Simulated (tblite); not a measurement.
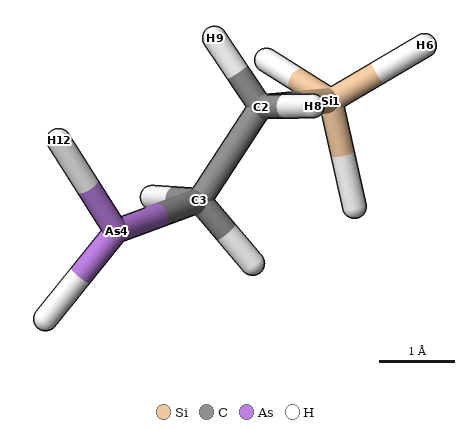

*The structure as given in the input (stick view, seen at a tilt; atoms are numbered from 1 in the order of the input).*

Bond lengths as drawn: As–C 1.91 Å, As–H 1.55 Å, C–C 1.51 Å, C–H 1.10 to 1.13 Å, C–Si 1.86 Å and H–Si 1.47 to 1.49 Å.

## Geometry relaxation, with input and output: C2H9AsSi (part 1 of 4)

System: C2H9AsSi, SMILES [SiH3]CC[AsH2].
Method: GFN2-xTB geometry optimisation, gas phase (tblite 0.8.0).

It belongs to a series of runs on one base structure; here: H on C replaced by CH2SiH3.

Log:
```
step      E/eV     max force
  0    -351.01309    4.036
  1    -351.36031    2.939
  2    -351.73478    1.691
  3    -351.86221    1.238
  4    -351.95674    0.900
  5    -352.04332    0.986
  6    -352.11445    0.978
  7    -352.14527    0.649
  8    -352.16421    0.426
  9    -352.17565    0.413
 10    -352.19163    0.364
 11    -352.20076    0.289
 12    -352.20751    0.288
 13    -352.21525    0.256
 14    -352.22292    0.275
 15    -352.22825    0.177
 16    -352.23073    0.146
 17    -352.23234    0.137
 18    -352.23476    0.203
 19    -352.23835    0.273
 20    -352.24226    0.250
 21    -352.24511    0.148
 22    -352.24725    0.139
 23    -352.24956    0.166
 24    -352.25246    0.184
 25    -352.25582    0.203
 26    -352.25909    0.155
 27    -352.26190    0.174
 28    -352.26418    0.154
 29    -352.26591    0.113
 30    -352.26691    0.100
 31    -352.26741    0.058
 32    -352.26774    0.049
 33    -352.26803    0.046
 34    -352.26833    0.060
 35    -352.26867    0.065
 36    -352.26902    0.067
 37    -352.26929    0.042
 38    -352.26949    0.035
 39    -352.26968    0.037
 40    -352.26996    0.059
 41    -352.27036    0.066
 42    -352.27078    0.066
 43    -352.27116    0.063
 44    -352.27155    0.058
 45    -352.27207    0.080
 46    -352.27280    0.092
 47    -352.27365    0.087
 48    -352.27448    0.074
 49    -352.27529    0.079
 50    -352.27614    0.085
 51    -352.27693    0.074
 52    -352.27741    0.057
 53    -352.27770    0.056
 54    -352.27803    0.057
 55    -352.27851    0.080
 56    -352.27905    0.076
 57    -352.27940    0.042
 58    -352.27954    0.028
 59    -352.27960    0.026
 60    -352.27969    0.024
 61    -352.27979    0.022
 62    -352.27985    0.019
 63    -352.27989    0.016
 64    -352.27991    0.014
 65    -352.27995    0.012
 66    -352.27998    0.011
 67    -352.28000    0.015
 68    -352.28003    0.015
 69    -352.28007    0.023
 70    -352.28012    0.026
 71    -352.28019    0.021
 72    -352.28024    0.018
 73    -352.28026    0.016
 74    -352.28029    0.016
 75    -352.28033    0.020
 76    -352.28040    0.025
 77    -352.28047    0.024
 78    -352.28053    0.015
 79    -352.28056    0.017
 80    -352.28060    0.019
 81    -352.28066    0.027
 82    -352.28075    0.040
 83    -352.28088    0.041
 84    -352.28098    0.025
 85    -352.28104    0.024
 86    -352.28109    0.021
 87    -352.28115    0.029
 88    -352.28123    0.032
 89    -352.28129    0.022
 90    -352.28133    0.010
 91    -352.28134    0.006
```

Trajectory as extended XYZ (Å, eV, eV/Å), 61 of the 92 frames kept, from step=0 to step=91:
```
13
Properties=species:S:1:pos:R:3:forces:R:3 step=0 energy=-351.01309
Si   -1.9613   -0.2927   -0.6655   -1.2050   0.5620  -0.2690
C    -0.3385   -0.6259    0.1799    0.2150  -1.0110   0.3320
C     0.5680    0.5056   -0.2303   -0.4390   0.5510  -2.1290
As    2.3531    0.4902    0.4621    0.8080   0.8670   3.8580
H    -2.0866    1.1926   -0.6430   -0.1940  -0.3760  -0.0960
H    -3.0915   -0.8710    0.0737    0.1120  -0.0340  -0.1440
H    -1.8942   -0.7522   -2.0574   -0.0460  -0.0020   0.0660
H    -0.4861   -0.6949    1.2708    0.3580   0.0920  -0.3060
H     0.0162   -1.6203   -0.1720    0.1890   0.5550   0.3650
H     0.6104    0.5442   -1.3562   -0.2010  -0.0710   0.5880
H     0.0485    1.4626    0.0558    0.8890  -0.5670   0.0030
H     3.0330   -0.9062    0.4298   -0.2020   0.4210  -1.3810
H     3.2246    1.5684   -0.2266   -0.2830  -0.9880  -0.8880
13
Properties=species:S:1:pos:R:3:forces:R:3 step=2 energy=-351.73478
Si   -2.0058   -0.2718   -0.6740    0.2380  -0.2450   0.0200
C    -0.3383   -0.6481    0.1779   -0.3290   0.7220  -0.4470
C     0.5597    0.5150   -0.2909    0.6050  -0.5750   1.4710
As    2.3785    0.5340    0.6449   -0.2390   0.2150   0.6920
H    -2.0986    1.1784   -0.6482   -0.2700   0.2230  -0.0730
H    -3.0909   -0.8747    0.0682   -0.2740  -0.1600   0.0520
H    -1.8976   -0.7521   -2.0546   -0.1170   0.0150   0.0160
H    -0.4663   -0.6897    1.2618    0.2700   0.1300  -0.0590
H     0.0310   -1.6047   -0.1570    0.3280  -0.2670  -0.0040
H     0.6037    0.5409   -1.3514    0.2440  -0.0380  -0.9010
H     0.0901    1.4394    0.0547    0.2130   0.1200  -0.0420
H     3.0215   -0.8791    0.3585   -0.2900   0.8140  -0.6500
H     3.2087    1.5129   -0.2689   -0.3800  -0.9550  -0.0750
13
Properties=species:S:1:pos:R:3:forces:R:3 step=3 energy=-351.86221
Si   -2.0151   -0.2700   -0.6764    0.3380  -0.2810   0.0610
C    -0.3436   -0.6430    0.1704   -0.1450   0.4570  -0.3010
C     0.5677    0.5083   -0.2838    0.6740  -0.4180   0.9500
As    2.3824    0.5504    0.7102   -0.2510  -0.0750  -0.2550
H    -2.1069    1.1782   -0.6510   -0.2720   0.2640  -0.0670
H    -3.0955   -0.8786    0.0675   -0.2780  -0.1570   0.0570
H    -1.9007   -0.7518   -2.0534   -0.1280   0.0030  -0.0280
H    -0.4558   -0.6858    1.2577    0.1710   0.1330  -0.0820
H     0.0410   -1.6044   -0.1525    0.1920  -0.1220  -0.0120
H     0.6061    0.5393   -1.3652    0.3710  -0.0610  -0.1730
H     0.1060    1.4347    0.0537    0.0790   0.2320  -0.0160
H     3.0129   -0.8565    0.3263   -0.3240   0.8990  -0.3390
H     3.1971    1.4797   -0.2824   -0.4290  -0.8730   0.2060
13
Properties=species:S:1:pos:R:3:forces:R:3 step=5 energy=-352.04332
Si   -2.0167   -0.2774   -0.6764   -0.0100   0.0620   0.0950
C    -0.3480   -0.6280    0.1535    0.4200  -0.2060   0.1940
C     0.6087    0.4910   -0.2503    0.0590   0.3490  -0.2840
As    2.3780    0.5640    0.7775   -0.1790  -0.3260  -0.8230
H    -2.1334    1.1881   -0.6587   -0.2030  -0.0750  -0.0490
H    -3.1140   -0.8915    0.0679   -0.0160  -0.0410  -0.0660
H    -1.9123   -0.7518   -2.0545   -0.1150  -0.0230  -0.0630
H    -0.4343   -0.6730    1.2451   -0.0390   0.0890  -0.0570
H     0.0607   -1.6023   -0.1457   -0.0540   0.1570  -0.0180
H     0.6334    0.5324   -1.3691    0.5640  -0.0990   0.8030
H     0.1349    1.4371    0.0511    0.1380   0.0100  -0.0310
H     2.9825   -0.7753    0.2670   -0.2310   0.5670  -0.0120
H     3.1562    1.3871   -0.2864   -0.3340  -0.4630   0.3100
13
Properties=species:S:1:pos:R:3:forces:R:3 step=6 energy=-352.11445
Si   -2.0145   -0.2811   -0.6732   -0.1280   0.1710   0.0620
C    -0.3401   -0.6225    0.1492    0.4120  -0.2580   0.2690
C     0.6317    0.4897   -0.2333   -0.3150   0.4370  -0.6430
As    2.3688    0.5603    0.7799   -0.1740  -0.2130  -0.3630
H    -2.1513    1.1922   -0.6636   -0.1500  -0.2280  -0.0310
H    -3.1240   -0.8989    0.0668    0.1290   0.0150  -0.1200
H    -1.9209   -0.7524   -2.0568   -0.1000  -0.0120  -0.0030
H    -0.4255   -0.6646    1.2382   -0.0950   0.0430   0.0610
H     0.0688   -1.5991   -0.1438   -0.0610   0.1580  -0.0390
H     0.6621    0.5267   -1.3536    0.5760  -0.0770   0.7870
H     0.1506    1.4399    0.0489    0.1230  -0.0070  -0.0040
H     2.9619   -0.7213    0.2406   -0.0790   0.0630  -0.0490
H     3.1280    1.3314   -0.2783   -0.1390  -0.0910   0.0720
13
Properties=species:S:1:pos:R:3:forces:R:3 step=8 energy=-352.16421
Si   -2.0135   -0.2788   -0.6685    0.0410  -0.0060   0.0090
C    -0.3249   -0.6227    0.1542   -0.0860   0.0500   0.0430
C     0.6316    0.5012   -0.2376   -0.1630   0.0330   0.1210
As    2.3526    0.5503    0.7663   -0.1250  -0.0180   0.1750
H    -2.1672    1.1857   -0.6671   -0.1240  -0.1180  -0.0110
H    -3.1237   -0.9022    0.0613    0.1130  -0.0030  -0.0780
H    -1.9298   -0.7528   -2.0569   -0.0780   0.0130   0.0760
H    -0.4249   -0.6586    1.2398   -0.0220   0.0210   0.1130
H     0.0721   -1.5945   -0.1459    0.0580   0.0240  -0.0430
H     0.7029    0.5212   -1.3235    0.4160  -0.0160  -0.0910
H     0.1605    1.4452    0.0477   -0.0510   0.1770  -0.0170
H     2.9497   -0.6973    0.2245    0.0090  -0.2990  -0.1620
H     3.1101    1.3037   -0.2731    0.0120   0.1400  -0.1340
13
Properties=species:S:1:pos:R:3:forces:R:3 step=9 energy=-352.17565
Si   -2.0127   -0.2778   -0.6672    0.0930  -0.0800  -0.0100
C    -0.3226   -0.6227    0.1572   -0.2010   0.1240  -0.0220
C     0.6263    0.5058   -0.2385   -0.0170  -0.0680   0.3100
As    2.3460    0.5471    0.7654   -0.0200  -0.0180   0.1720
H    -2.1731    1.1809   -0.6680   -0.1200  -0.0320  -0.0060
H    -3.1204   -0.9027    0.0581    0.0630  -0.0320  -0.0380
H    -1.9334   -0.7526   -2.0552   -0.0650   0.0110   0.0700
H    -0.4260   -0.6570    1.2431    0.0030   0.0130   0.0840
H     0.0736   -1.5925   -0.1475    0.0760   0.0150  -0.0240
H     0.7217    0.5196   -1.3169    0.3260  -0.0030  -0.2540
H     0.1612    1.4502    0.0471   -0.1010   0.2040  -0.0410
H     2.9478   -0.7004    0.2184   -0.0270  -0.2600  -0.1450
H     3.1071    1.3026   -0.2749   -0.0100   0.1250  -0.0970
13
Properties=species:S:1:pos:R:3:forces:R:3 step=11 energy=-352.20076
Si   -2.0074   -0.2801   -0.6646    0.0240  -0.0870  -0.0420
C    -0.3247   -0.6174    0.1638   -0.1200   0.1300  -0.0650
C     0.6181    0.5161   -0.2288    0.2160  -0.0390   0.1580
As    2.3325    0.5364    0.7747    0.2750  -0.0710   0.0510
H    -2.1985    1.1687   -0.6716   -0.0890   0.0880   0.0080
H    -3.1112   -0.9081    0.0486   -0.0470  -0.1070   0.0600
H    -1.9476   -0.7522   -2.0485   -0.0130  -0.0270  -0.0280
H    -0.4266   -0.6510    1.2531    0.0090  -0.0120  -0.0340
H     0.0823   -1.5832   -0.1510    0.0270   0.0950   0.0590
H     0.7904    0.5143   -1.3047    0.0100   0.0130  -0.0450
H     0.1610    1.4727    0.0415   -0.0870   0.0440  -0.1410
H     2.9356   -0.7110    0.1903   -0.1310  -0.1190  -0.0350
H     3.0920    1.2954   -0.2818   -0.0750   0.0920   0.0550
13
Properties=species:S:1:pos:R:3:forces:R:3 step=12 energy=-352.20751
Si   -2.0060   -0.2826   -0.6650   -0.0720  -0.0060  -0.0330
C    -0.3281   -0.6132    0.1643    0.0460   0.0860  -0.0230
C     0.6209    0.5184   -0.2231    0.1760   0.0440   0.0190
As    2.3355    0.5321    0.7809    0.2750  -0.0860  -0.0140
H    -2.2084    1.1671   -0.6725   -0.0710   0.0490   0.0100
H    -3.1097   -0.9123    0.0471   -0.0430  -0.1110   0.0650
H    -1.9521   -0.7527   -2.0472    0.0010  -0.0430  -0.0700
H    -0.4263   -0.6494    1.2549   -0.0120  -0.0060  -0.0680
H     0.0857   -1.5779   -0.1504   -0.0070   0.1170   0.0690
H     0.8108    0.5129   -1.3017   -0.0660   0.0090   0.1100
H     0.1595    1.4800    0.0365   -0.0160  -0.0530  -0.1550
H     2.9286   -0.7163    0.1801   -0.1390  -0.0820  -0.0030
H     3.0854    1.2944   -0.2830   -0.0710   0.0820   0.0930
13
Properties=species:S:1:pos:R:3:forces:R:3 step=14 energy=-352.22292
Si   -2.0085   -0.2869   -0.6677   -0.1540   0.1180   0.0100
C    -0.3308   -0.5981    0.1637    0.2410   0.0030   0.0460
C     0.6361    0.5254   -0.2095   -0.0160   0.1300  -0.1790
As    2.3582    0.5184    0.7925    0.0570  -0.0570  -0.0700
H    -2.2318    1.1662   -0.6735   -0.0420  -0.0590   0.0070
H    -3.1087   -0.9280    0.0486    0.0220  -0.0790   0.0320
H    -1.9606   -0.7568   -2.0493    0.0150  -0.0460  -0.0800
H    -0.4272   -0.6465    1.2545   -0.0570   0.0480  -0.0630
H     0.0917   -1.5606   -0.1451   -0.0340   0.0670   0.0230
H     0.8449    0.5111   -1.2906   -0.1060  -0.0160   0.2530
H     0.1560    1.4906    0.0165    0.1550  -0.1230  -0.0730
H     2.9065   -0.7352    0.1606   -0.0900  -0.0310  -0.0030
H     3.0697    1.3008   -0.2796    0.0100   0.0460   0.0970
13
Properties=species:S:1:pos:R:3:forces:R:3 step=15 energy=-352.22825
Si   -2.0121   -0.2867   -0.6687   -0.0780   0.0820   0.0180
C    -0.3278   -0.5907    0.1637    0.1370  -0.0080   0.0270
C     0.6429    0.5299   -0.2057   -0.0540   0.0710  -0.1340
As    2.3692    0.5115    0.7943   -0.0580  -0.0250  -0.0390
H    -2.2417    1.1652   -0.6735   -0.0400  -0.0610   0.0050
H    -3.1080   -0.9362    0.0505    0.0510  -0.0600   0.0150
H    -1.9633   -0.7595   -2.0521    0.0130  -0.0270  -0.0320
H    -0.4289   -0.6444    1.2529   -0.0560   0.0750  -0.0290
H     0.0934   -1.5527   -0.1425   -0.0130   0.0150  -0.0100
H     0.8547    0.5102   -1.2826   -0.0750  -0.0260   0.1450
H     0.1573    1.4924    0.0066    0.1710  -0.0440  -0.0070
H     2.8959   -0.7446    0.1537   -0.0560  -0.0220  -0.0290
H     3.0642    1.3059   -0.2756    0.0590   0.0300   0.0700
13
Properties=species:S:1:pos:R:3:forces:R:3 step=17 energy=-352.23234
Si   -2.0157   -0.2847   -0.6685    0.0410  -0.0330  -0.0030
C    -0.3226   -0.5846    0.1640   -0.0750   0.0080  -0.0250
C     0.6460    0.5346   -0.2054   -0.0010  -0.0460   0.0300
As    2.3727    0.5050    0.7935   -0.0800  -0.0070   0.0110
H    -2.2520    1.1622   -0.6734   -0.0460  -0.0010   0.0060
H    -3.1048   -0.9452    0.0521    0.0570  -0.0490   0.0110
H    -1.9653   -0.7623   -2.0543    0.0100   0.0010   0.0320
H    -0.4326   -0.6388    1.2514   -0.0290   0.0780   0.0040
H     0.0948   -1.5468   -0.1417    0.0120  -0.0160  -0.0180
H     0.8617    0.5081   -1.2733   -0.0340  -0.0260  -0.0960
H     0.1653    1.4949   -0.0002    0.0960   0.0870   0.0430
H     2.8852   -0.7525    0.1462   -0.0330  -0.0100  -0.0460
H     3.0630    1.3105   -0.2696    0.0820   0.0130   0.0500
13
Properties=species:S:1:pos:R:3:forces:R:3 step=18 energy=-352.23476
Si   -2.0170   -0.2841   -0.6683    0.0770  -0.0840  -0.0170
C    -0.3210   -0.5816    0.1639   -0.1540   0.0250  -0.0410
C     0.6469    0.5365   -0.2057    0.0320  -0.0740   0.0910
As    2.3710    0.5011    0.7934   -0.0390  -0.0160   0.0230
H    -2.2597    1.1599   -0.6732   -0.0460   0.0300   0.0080
H    -3.1006   -0.9520    0.0532    0.0520  -0.0460   0.0130
H    -1.9661   -0.7638   -2.0546    0.0100   0.0120   0.0500
H    -0.4359   -0.6325    1.2506   -0.0130   0.0620   0.0140
H     0.0960   -1.5439   -0.1420    0.0120  -0.0140  -0.0030
H     0.8649    0.5057   -1.2697   -0.0200  -0.0180  -0.2010
H     0.1743    1.4991   -0.0023    0.0380   0.1220   0.0500
H     2.8779   -0.7567    0.1399   -0.0240   0.0060  -0.0410
H     3.0650    1.3128   -0.2643    0.0740  -0.0040   0.0550
13
Properties=species:S:1:pos:R:3:forces:R:3 step=20 energy=-352.24226
Si   -2.0194   -0.2856   -0.6692    0.0550  -0.0940  -0.0290
C    -0.3228   -0.5703    0.1616   -0.1500   0.0610  -0.0200
C     0.6523    0.5407   -0.2060    0.0400  -0.0170   0.0430
As    2.3663    0.4859    0.7958    0.0750  -0.0660   0.0120
H    -2.2887    1.1533   -0.6717   -0.0320   0.0270   0.0110
H    -3.0830   -0.9793    0.0587    0.0420  -0.0300   0.0080
H    -1.9676   -0.7691   -2.0535    0.0110   0.0200   0.0330
H    -0.4482   -0.6071    1.2472    0.0170  -0.0030   0.0280
H     0.0995   -1.5332   -0.1415   -0.0290   0.0270   0.0630
H     0.8704    0.4968   -1.2682    0.0060   0.0200  -0.2490
H     0.2089    1.5179   -0.0073   -0.0890   0.0740   0.0310
H     2.8506   -0.7697    0.1161    0.0250   0.0500  -0.0110
H     3.0772    1.3201   -0.2411    0.0300  -0.0680   0.0800
13
Properties=species:S:1:pos:R:3:forces:R:3 step=21 energy=-352.24511
Si   -2.0200   -0.2878   -0.6703    0.0010  -0.0350  -0.0170
C    -0.3263   -0.5647    0.1601   -0.0450   0.0630   0.0130
C     0.6553    0.5421   -0.2068    0.0090   0.0380  -0.0520
As    2.3666    0.4787    0.7977    0.0710  -0.0770  -0.0050
H    -2.3006    1.1513   -0.6707   -0.0220  -0.0140   0.0090
H    -3.0748   -0.9913    0.0616    0.0370  -0.0240   0.0010
H    -1.9674   -0.7709   -2.0527    0.0110   0.0120  -0.0010
H    -0.4530   -0.5966    1.2459    0.0180  -0.0190   0.0280
H     0.0999   -1.5283   -0.1397   -0.0550   0.0470   0.0820
H     0.8695    0.4937   -1.2731    0.0100   0.0420  -0.1420
H     0.2222    1.5262   -0.0084   -0.1050   0.0080   0.0090
H     2.8402   -0.7736    0.1066    0.0550   0.0450  -0.0060
H     3.0838    1.3217   -0.2293    0.0170  -0.0860   0.0800
13
Properties=species:S:1:pos:R:3:forces:R:3 step=23 energy=-352.24956
Si   -2.0215   -0.2915   -0.6726   -0.0580   0.0630   0.0130
C    -0.3319   -0.5543    0.1592    0.1180   0.0370   0.0470
C     0.6593    0.5458   -0.2124   -0.0380   0.0810  -0.1400
As    2.3701    0.4661    0.8003   -0.0420  -0.0450  -0.0150
H    -2.3155    1.1477   -0.6689   -0.0150  -0.0630   0.0040
H    -3.0629   -1.0074    0.0654    0.0160  -0.0270  -0.0030
H    -1.9658   -0.7725   -2.0523    0.0100  -0.0040  -0.0520
H    -0.4576   -0.5846    1.2457    0.0150   0.0130   0.0150
H     0.0965   -1.5199   -0.1322   -0.0640   0.0390   0.0670
H     0.8663    0.4931   -1.2871   -0.0010   0.0710   0.0850
H     0.2323    1.5353   -0.0090   -0.0660  -0.0780  -0.0380
H     2.8322   -0.7754    0.0950    0.0960  -0.0170  -0.0310
H     3.0939    1.3180   -0.2101    0.0310  -0.0700   0.0480
13
Properties=species:S:1:pos:R:3:forces:R:3 step=24 energy=-352.25246
Si   -2.0231   -0.2932   -0.6737   -0.0520   0.0760   0.0240
C    -0.3336   -0.5454    0.1598    0.1320   0.0150   0.0370
C     0.6611    0.5505   -0.2185   -0.0400   0.0630  -0.1030
As    2.3711    0.4556    0.8013   -0.1120  -0.0140  -0.0110
H    -2.3268    1.1435   -0.6676   -0.0180  -0.0560   0.0010
H    -3.0541   -1.0190    0.0675   -0.0020  -0.0310  -0.0020
H    -1.9649   -0.7735   -2.0531    0.0100  -0.0060  -0.0590
H    -0.4600   -0.5764    1.2467    0.0220   0.0540   0.0020
H     0.0925   -1.5130   -0.1250   -0.0440   0.0110   0.0420
H     0.8668    0.4949   -1.2956   -0.0160   0.0820   0.1640
H     0.2358    1.5405   -0.0106   -0.0370  -0.0920  -0.0670
H     2.8297   -0.7772    0.0857    0.1090  -0.0560  -0.0490
H     3.1011    1.3130   -0.1958    0.0480  -0.0470   0.0210
13
Properties=species:S:1:pos:R:3:forces:R:3 step=26 energy=-352.25909
Si   -2.0275   -0.2957   -0.6753    0.0050  -0.0050   0.0160
C    -0.3341   -0.5202    0.1624   -0.0070  -0.0330  -0.0260
C     0.6644    0.5651   -0.2346   -0.0020  -0.0410   0.0980
As    2.3645    0.4253    0.8011   -0.1200   0.0200  -0.0010
H    -2.3619    1.1297   -0.6642   -0.0330   0.0130  -0.0020
H    -3.0296   -1.0539    0.0729   -0.0260  -0.0240  -0.0090
H    -1.9633   -0.7764   -2.0570    0.0110   0.0150  -0.0130
H    -0.4660   -0.5475    1.2497    0.0540   0.1360  -0.0210
H     0.0818   -1.4944   -0.1057    0.0270  -0.0570  -0.0100
H     0.8726    0.5028   -1.3085   -0.0400   0.0840   0.1240
H     0.2460    1.5542   -0.0196   -0.0190  -0.0280  -0.0940
H     2.8255   -0.7876    0.0553    0.0900  -0.0710  -0.0500
H     3.1231    1.2988   -0.1555    0.0580  -0.0100  -0.0130
13
Properties=species:S:1:pos:R:3:forces:R:3 step=27 energy=-352.26190
Si   -2.0295   -0.2968   -0.6754    0.0200  -0.0500   0.0010
C    -0.3340   -0.5095    0.1632   -0.0830  -0.0490  -0.0450
C     0.6656    0.5712   -0.2399    0.0060  -0.0760   0.1560
As    2.3576    0.4112    0.7998   -0.0360   0.0080   0.0050
H    -2.3796    1.1233   -0.6627   -0.0360   0.0360   0.0000
H    -3.0183   -1.0711    0.0751   -0.0260  -0.0120  -0.0180
H    -1.9623   -0.7774   -2.0590    0.0110   0.0290   0.0190
H    -0.4678   -0.5299    1.2506    0.0600   0.1430  -0.0230
H     0.0775   -1.4871   -0.0972    0.0510  -0.0680  -0.0160
H     0.8748    0.5083   -1.3105   -0.0350   0.0660   0.0350
H     0.2513    1.5603   -0.0260   -0.0310   0.0210  -0.0740
H     2.8254   -0.7941    0.0396    0.0590  -0.0410  -0.0270
H     3.1351    1.2921   -0.1364    0.0400  -0.0070  -0.0110
```

Run time: the GFN2-xTB geometry optimisation behind this (13 atoms in its input) took 0.33 s (wall time) on one thread of Arm Neoverse V2, with a peak memory of 0.18 GiB. The host was shared with other jobs.
